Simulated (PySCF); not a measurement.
C₃HF₂NS (SMILES Fc1cnc(F)s1)

| atom | x (Å) | y (Å) | z (Å) |
| --- | --- | --- | --- |
| F | -2.2352 | 0.8491 | 0.0615 |
| C | -0.9955 | 0.4454 | -0.1718 |
| C | -0.6017 | -0.7806 | -0.5982 |
| N | 0.7395 | -0.9076 | -0.7510 |
| C | 1.3455 | 0.1731 | -0.4551 |
| F | 2.6476 | 0.3232 | -0.5151 |
| S | 0.3507 | 1.5215 | 0.0605 |
| H | -1.2418 | -1.6148 | -0.8120 |

Geometry: GFN2-xTB.

Level of theory: PySCF 2.14.0, WP04/pcSseg-1, SCF density, in a acetonitrile solvent model, non-relativistic.

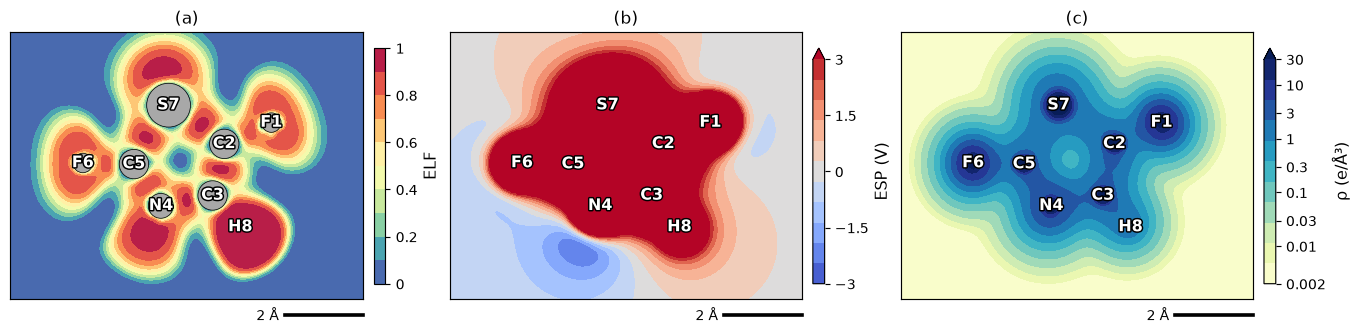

Figure 1. (a) ELF; (b) electrostatic potential; (c) electron density on the molecular plane. Grey discs cover the atomic cores in the ELF map.

Question: Interpret the plot.

Answer: Atoms in the plane: F, C, N, S and H. C–N (1.27 Å): ρ is about 2.8 e/Å³ halfway; the ELF peaks at about 0.90 between the atoms: a covalent bond. C–F (1.31 Å): the density is about 2.5 e/Å³ at the midpoint; the ELF peaks at about 0.85 between the atoms; a polar covalent bond. C–C (1.36 Å): the density is about 2.2 e/Å³ at the midpoint; the ELF peaks at about 0.95 between the atoms (localised, covalent bonding). C–S (1.74 Å): the density is about 1.4 e/Å³ at the midpoint; the ELF peaks at about 0.90 between the atoms: a covalent bond. C–H (1.07 Å): ρ at the midpoint is about 2.2 e/Å³; the ELF climbs to about 1 towards the hydrogen, as it does in any bond to H: an ordinary covalent bond to hydrogen. The ELF also peaks beside N4, F6, F1 and S7, away from the bonds: lone-pair regions. In this plane, outside the dense part of the molecule, the potential is most negative (−2.4 V) near N4.

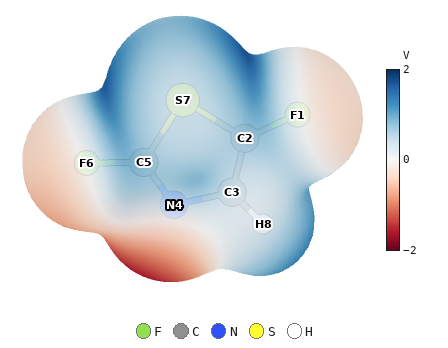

Figure 2. The electrostatic potential painted on the density surface at 0.002 e/bohr³, seen at a tilt; red is negative and blue positive.

Question: Which sites attract a positive test charge, and which a negative one?

Answer: A positive charge is drawn to the negative regions and a negative charge to the positive ones. The most negative region (about −1.7 V) lies over N4, the most positive (about +1.6 V) over S7. N4 is a likely acceptor of a hydrogen bond.

Time and hardware: the WP04/pcSseg-1 NMR shielding run behind this (8 atoms in its input) took 14 s of wall time on one thread of Arm Neoverse V1, with a peak memory of 0.65 GiB. The host was shared, so the time is rough.
